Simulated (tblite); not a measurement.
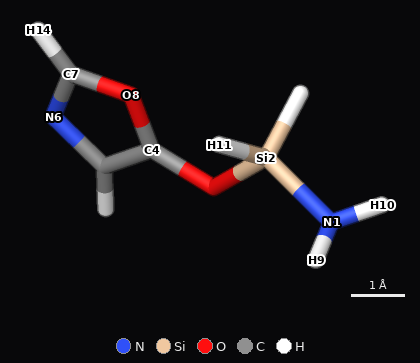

**Figure 1.** The starting structure (stick view, seen at a tilt; atoms are numbered from 1 in the order of the input).

# Run report: C$_{3}$H$_{6}$N$_{2}$O$_{2}$Si, geometry relaxation

- system: C$_{3}$H$_{6}$N$_{2}$O$_{2}$Si, SMILES N[SiH2]Oc1cnco1
- method: GFN2-xTB geometry optimisation, gas phase (tblite 0.8.0)

It belongs to a series of runs on one base structure; here: constitutional isomer.

### Input file
```
{"job": {"kind": "relax", "xc": "GFN2-xTB", "basis": "xTB"}, "charge": 0, "multiplicity": 1}
N      3.183000     0.218700     0.751200
Si     1.623500    -0.296100     0.069200
O      0.357500     0.218600     1.165900
C     -0.946000     0.130300     0.660600
C     -2.070700     0.491700     1.404200
N     -3.110300     0.235600     0.549600
C     -2.610600    -0.256600    -0.614100
O     -1.295000    -0.313300    -0.508700
H      3.456000     1.169500     0.481100
H      3.918200    -0.487500     0.790900
H      1.292600     0.293700    -1.209600
H      1.578600    -1.761200     0.025600
H     -2.128300     0.895500     2.410900
H     -3.249200    -0.539400    -1.439000
```

The first line tells a small driver script what to run in tblite; the rest is the geometry in Å.

Launch command:
```bash
OMP_NUM_THREADS=1 python <driver script> task.json out
```

### What the program printed
```
step      E/eV     max force
  0    -686.60193    4.441
  1    -687.12686    1.275
  2    -687.22803    0.774
  3    -687.30327    0.771
  4    -687.32064    0.514
  5    -687.33422    0.314
  6    -687.34228    0.356
  7    -687.35504    0.295
  8    -687.36370    0.304
  9    -687.37065    0.223
 10    -687.37556    0.178
 11    -687.37976    0.169
 12    -687.38360    0.190
 13    -687.38703    0.175
 14    -687.39057    0.204
 15    -687.39435    0.186
 16    -687.39753    0.138
 17    -687.39994    0.111
 18    -687.40234    0.200
 19    -687.40536    0.246
 20    -687.40907    0.207
 21    -687.41258    0.183
 22    -687.41510    0.126
 23    -687.41683    0.112
 24    -687.41827    0.102
 25    -687.42000    0.137
 26    -687.42262    0.152
 27    -687.42680    0.197
 28    -687.43265    0.252
 29    -687.43970    0.224
 30    -687.44651    0.276
 31    -687.44790    0.354
 32    -687.45177    0.377
 33    -687.45507    0.138
 34    -687.45811    0.095
 35    -687.46551    0.276
 36    -687.46859    0.097
 37    -687.47055    0.115
 38    -687.47146    0.096
 39    -687.47228    0.084
 40    -687.47355    0.060
 41    -687.47401    0.057
 42    -687.47442    0.057
 43    -687.47479    0.059
 44    -687.47518    0.040
 45    -687.47555    0.042
 46    -687.47588    0.062
 47    -687.47618    0.058
 48    -687.47646    0.058
 49    -687.47674    0.045
 50    -687.47707    0.054
 51    -687.47740    0.053
 52    -687.47770    0.054
 53    -687.47799    0.047
 54    -687.47827    0.052
 55    -687.47858    0.054
 56    -687.47899    0.053
 57    -687.47952    0.053
 58    -687.48015    0.055
 59    -687.48084    0.066
 60    -687.48155    0.073
 61    -687.48217    0.058
 62    -687.48269    0.100
 63    -687.48319    0.053
 64    -687.48363    0.044
 65    -687.48389    0.027
 66    -687.48396    0.026
 67    -687.48404    0.030
 68    -687.48413    0.030
 69    -687.48427    0.040
 70    -687.48441    0.021
 71    -687.48450    0.019
 72    -687.48454    0.016
 73    -687.48456    0.014
 74    -687.48459    0.013
 75    -687.48463    0.015
 76    -687.48471    0.024
 77    -687.48481    0.027
 78    -687.48490    0.021
 79    -687.48495    0.018
 80    -687.48499    0.018
 81    -687.48505    0.025
 82    -687.48519    0.039
 83    -687.48547    0.057
 84    -687.48589    0.065
 85    -687.48630    0.060
 86    -687.48655    0.032
 87    -687.48665    0.026
 88    -687.48670    0.023
 89    -687.48675    0.021
 90    -687.48680    0.025
 91    -687.48685    0.020
 92    -687.48689    0.012
 93    -687.48690    0.010
```

### Trajectory as extended XYZ (Å, eV, eV/Å), 8 of the 94 frames kept, from step=0 to step=93
```
14
Properties=species:S:1:pos:R:3:forces:R:3 step=0 energy=-686.60193
N     3.1830    0.2187    0.7512   -1.5240  -0.2020  -0.6690
Si    1.6235   -0.2961    0.0692    0.2670   0.3710   1.6560
O     0.3575    0.2186    1.1659   -0.9110  -0.8350  -2.7130
C    -0.9460    0.1303    0.6606    1.7890   1.2160   3.8790
C    -2.0707    0.4917    1.4042    0.2970  -0.6560  -1.8680
N    -3.1103    0.2356    0.5496   -0.1550  -0.5060  -1.2810
C    -2.6106   -0.2566   -0.6141   -1.6790   1.5290   3.6730
O    -1.2950   -0.3133   -0.5087    1.4040  -0.9230  -2.1450
H     3.4560    1.1695    0.4811    0.2480  -0.9120   0.3160
H     3.9182   -0.4875    0.7909   -0.3090   0.8070  -0.1620
H     1.2926    0.2937   -1.2096    0.0340   0.1890  -0.2450
H     1.5786   -1.7612    0.0256    0.0290   0.1550   0.0680
H    -2.1283    0.8955    2.4109   -0.1880  -0.2870  -0.7510
H    -3.2492   -0.5394   -1.4390    0.6980   0.0550   0.2420
14
Properties=species:S:1:pos:R:3:forces:R:3 step=13 energy=-687.38703
N     3.0389    0.2166    0.7550   -0.0220  -0.0310   0.0030
Si    1.5949   -0.3185    0.0021   -0.0810   0.0460   0.1010
O     0.3904    0.1961    1.0205   -0.0470   0.0690   0.0540
C    -0.8900    0.1442    0.7246    0.0110  -0.0160  -0.1210
C    -2.0300    0.4905    1.3910    0.0940   0.0060   0.0250
N    -3.1000    0.2432    0.5747    0.0240  -0.0050   0.0260
C    -2.6015   -0.2280   -0.5134   -0.0280   0.0200   0.0520
O    -1.2564   -0.3215   -0.4962    0.0160  -0.0590  -0.1640
H     3.3940    1.1389    0.5609   -0.0380  -0.0180   0.0830
H     3.7954   -0.4442    0.7932    0.0470   0.0630   0.0230
H     1.3568    0.2999   -1.2990   -0.0010  -0.0780  -0.0790
H     1.5974   -1.7745    0.0418   -0.0250  -0.0210  -0.1010
H    -2.1535    0.8867    2.3739    0.0100   0.0280   0.0440
H    -3.1372   -0.5300   -1.3913    0.0410  -0.0030   0.0530
14
Properties=species:S:1:pos:R:3:forces:R:3 step=27 energy=-687.42680
N     2.9894    0.1845    0.8154   -0.0290   0.0000  -0.0590
Si    1.6049   -0.3458   -0.0470    0.0160  -0.0420  -0.1470
O     0.4168    0.2583    0.9269    0.1260   0.0840   0.1260
C    -0.8631    0.1880    0.6640    0.0940   0.0000   0.0540
C    -1.9721    0.5132    1.3881    0.0150  -0.0370  -0.0500
N    -3.0686    0.2238    0.6212   -0.0210   0.0350   0.0330
C    -2.6029   -0.2418   -0.4829   -0.1500   0.0150   0.0180
O    -1.2580   -0.2983   -0.5359   -0.1100  -0.0010   0.0200
H     3.2278    1.1660    0.8083   -0.0330  -0.1360   0.0580
H     3.8212   -0.3805    0.7903   -0.0230   0.0600  -0.0680
H     1.3954    0.1933   -1.4031    0.0950  -0.0350   0.1410
H     1.5346   -1.8086   -0.0580    0.0630   0.1290   0.0590
H    -2.0557    0.9146    2.3765    0.0160  -0.0180  -0.0840
H    -3.1704   -0.5672   -1.3259   -0.0600  -0.0520  -0.1010
14
Properties=species:S:1:pos:R:3:forces:R:3 step=40 energy=-687.47355
N     2.9677    0.1027    0.8578   -0.0170   0.0050   0.0170
Si    1.6433   -0.3724   -0.1157    0.0460   0.0320   0.0170
O     0.4402    0.3582    0.7462    0.0120  -0.0240   0.0540
C    -0.8503    0.2338    0.5588    0.0110  -0.0060   0.0030
C    -1.9089    0.5485    1.3580   -0.0050   0.0090  -0.0030
N    -3.0584    0.2193    0.6934   -0.0180  -0.0040  -0.0060
C    -2.6753   -0.2648   -0.4347    0.0210  -0.0140  -0.0080
O    -1.3337   -0.2919   -0.5937    0.0090  -0.0170  -0.0040
H     2.9761    1.0190    1.2748   -0.0120   0.0160   0.0100
H     3.8971   -0.1871    0.6144    0.0180  -0.0100  -0.0430
H     1.5717    0.1244   -1.4911    0.0140  -0.0020  -0.0350
H     1.5328   -1.8237   -0.0431   -0.0310  -0.0240  -0.0200
H    -1.9100    0.9703    2.3398   -0.0450   0.0140  -0.0210
H    -3.2929   -0.6367   -1.2270   -0.0020   0.0260   0.0410
14
Properties=species:S:1:pos:R:3:forces:R:3 step=53 energy=-687.47799
N     2.9795    0.1018    0.8508    0.0310   0.0000   0.0050
Si    1.6406   -0.3714   -0.1050    0.0120   0.0000   0.0120
O     0.4388    0.3259    0.7900    0.0030  -0.0180  -0.0040
C    -0.8517    0.2146    0.5865    0.0020   0.0120  -0.0180
C    -1.9234    0.5553    1.3589    0.0130   0.0240  -0.0130
N    -3.0637    0.2351    0.6746    0.0120   0.0060  -0.0010
C    -2.6646   -0.2680   -0.4392    0.0040  -0.0130   0.0120
O    -1.3208   -0.3180   -0.5697   -0.0010  -0.0130  -0.0010
H     2.9920    1.0166    1.2739   -0.0140  -0.0410  -0.0060
H     3.9039   -0.1722    0.5653   -0.0430   0.0180   0.0040
H     1.5822    0.1404   -1.4776   -0.0450   0.0110   0.0090
H     1.5158   -1.8253   -0.0655    0.0080   0.0180  -0.0010
H    -1.9500    0.9992    2.3298    0.0020   0.0010   0.0090
H    -3.2793   -0.6344   -1.2350    0.0170  -0.0050  -0.0070
14
Properties=species:S:1:pos:R:3:forces:R:3 step=66 energy=-687.48396
N     2.9855    0.0730    0.8359    0.0020   0.0220  -0.0130
Si    1.6256   -0.3764   -0.1007   -0.0020   0.0110  -0.0090
O     0.4459    0.2736    0.8584   -0.0050  -0.0100  -0.0040
C    -0.8408    0.1911    0.6219   -0.0050   0.0040   0.0020
C    -1.9243    0.5996    1.3421    0.0010   0.0050  -0.0020
N    -3.0517    0.2825    0.6349    0.0050  -0.0110   0.0020
C    -2.6331   -0.2836   -0.4409   -0.0020  -0.0130   0.0090
O    -1.2882   -0.3793   -0.5240   -0.0040   0.0010   0.0060
H     2.9592    0.9412    1.3468    0.0080  -0.0150   0.0100
H     3.9054   -0.0986    0.4707    0.0030  -0.0130   0.0130
H     1.4973    0.1991   -1.4432    0.0010  -0.0030   0.0020
H     1.5155   -1.8310   -0.1192    0.0050   0.0050  -0.0070
H    -1.9672    1.0808    2.2947   -0.0030   0.0120  -0.0050
H    -3.2298   -0.6725   -1.2395   -0.0030   0.0050  -0.0050
14
Properties=species:S:1:pos:R:3:forces:R:3 step=80 energy=-687.48499
N     2.9877    0.0740    0.8265   -0.0050  -0.0160   0.0030
Si    1.6265   -0.3664   -0.1105    0.0030  -0.0030   0.0060
O     0.4454    0.2634    0.8613    0.0030   0.0050  -0.0010
C    -0.8416    0.1862    0.6249    0.0020   0.0010  -0.0060
C    -1.9242    0.6158    1.3344    0.0000  -0.0010   0.0030
N    -3.0519    0.2933    0.6303   -0.0070  -0.0120   0.0060
C    -2.6350   -0.2958   -0.4336    0.0000  -0.0100   0.0020
O    -1.2908   -0.4016   -0.5114    0.0050  -0.0050  -0.0070
H     2.9608    0.9080    1.3898   -0.0030   0.0080  -0.0060
H     3.9112   -0.0956    0.4709   -0.0070   0.0000   0.0010
H     1.4897    0.2208   -1.4469    0.0060   0.0140   0.0080
H     1.5228   -1.8212   -0.1491    0.0000  -0.0030  -0.0070
H    -1.9689    1.1138    2.2780    0.0070   0.0170   0.0010
H    -3.2321   -0.6950   -1.2269   -0.0030   0.0060  -0.0010
14
Properties=species:S:1:pos:R:3:forces:R:3 step=93 energy=-687.48690
N     2.9795    0.0372    0.8539   -0.0020  -0.0010  -0.0020
Si    1.6346   -0.3398   -0.1340    0.0000   0.0060   0.0000
O     0.4446    0.2597    0.8445    0.0010   0.0100  -0.0010
C    -0.8433    0.1825    0.6152    0.0030   0.0010  -0.0020
C    -1.9174    0.6525    1.3120   -0.0010   0.0030  -0.0010
N    -3.0529    0.3019    0.6345   -0.0030  -0.0010   0.0020
C    -2.6482   -0.3396   -0.4035    0.0030  -0.0020  -0.0040
O    -1.3049   -0.4553   -0.4887    0.0060  -0.0070  -0.0020
H     2.9498    0.8589    1.4355    0.0020   0.0010   0.0040
H     3.9080   -0.1262    0.5081   -0.0010  -0.0060  -0.0040
H     1.5275    0.3244   -1.4370   -0.0020   0.0020   0.0010
H     1.5252   -1.7888   -0.2568   -0.0040  -0.0040   0.0020
H    -1.9486    1.2029    2.2267   -0.0030  -0.0010   0.0060
H    -3.2546   -0.7709   -1.1726   -0.0010   0.0000   0.0000
```

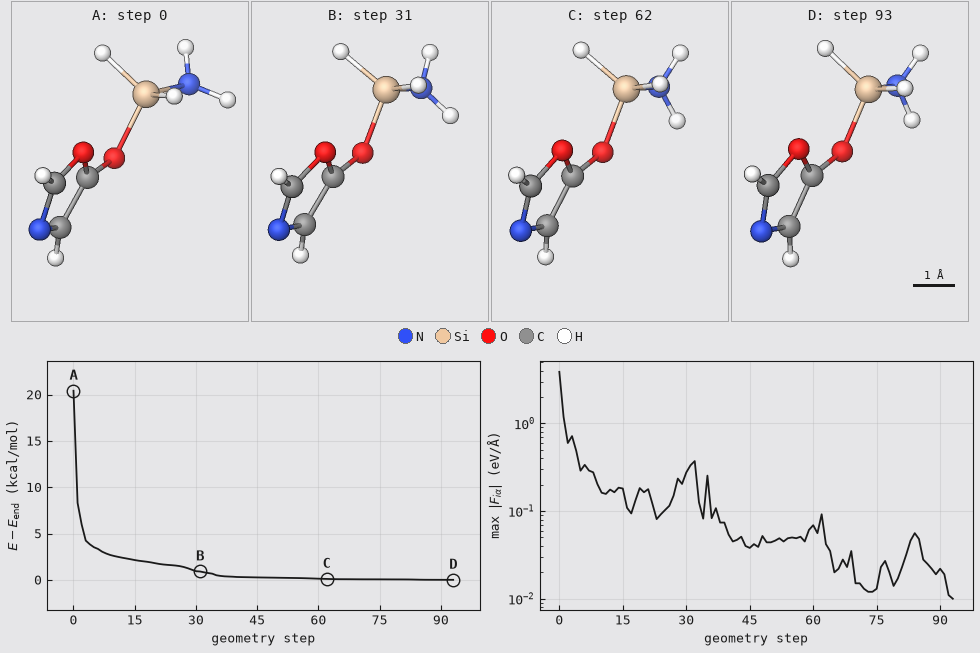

**Figure 2.** Frames of the relaxation (ball-and-stick view, seen at a tilt) above the curves, on which the letters mark them (steps are counted from 0).

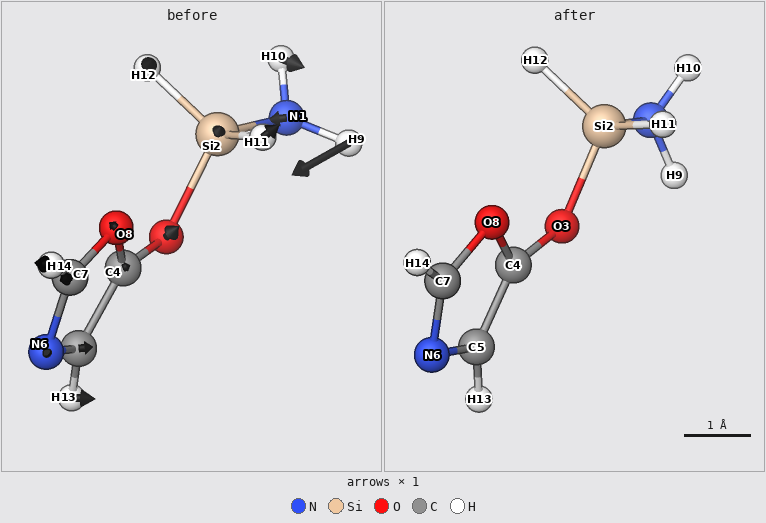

**Figure 3.** Before (left) and after (right) the relaxation, at one scale (ball-and-stick view, seen at a tilt). The black arrows give the displacements, at true length. The energy falls by 20.4 kcal/mol in 93 geometry steps. The largest force component goes from 3.9 to 0.01 eV/Å. H9 moves most after the best rigid fit: 1.13 Å. By element the largest moves are H 1.13 Å, O 0.33 Å, N 0.29 Å, C 0.23 Å, Si 0.21 Å. Among the contacts that change: Si2–O3 1.752 → 1.653 Å, O3–C4 1.401 → 1.310 Å, N6–C7 1.359 → 1.286 Å, N1–Si2 1.778 → 1.711 Å. Among the angles that change: O8–C7–H14 129.6° → 118.9°, Si2–O3–C4 115.3° → 125.6°, N1–Si2–O3 108.0° → 98.3°. (Atoms are counted from 1 in the order of the input.)

### Key numbers

- outcome: converged
- total energy: −687.4869 eV
- hardware: 1 CPU thread, shared host
- wall time: 0.96 s
- peak memory: 0.18 GiB

Hardware used: one thread of Arm Neoverse N1. The machine was shared with other jobs.
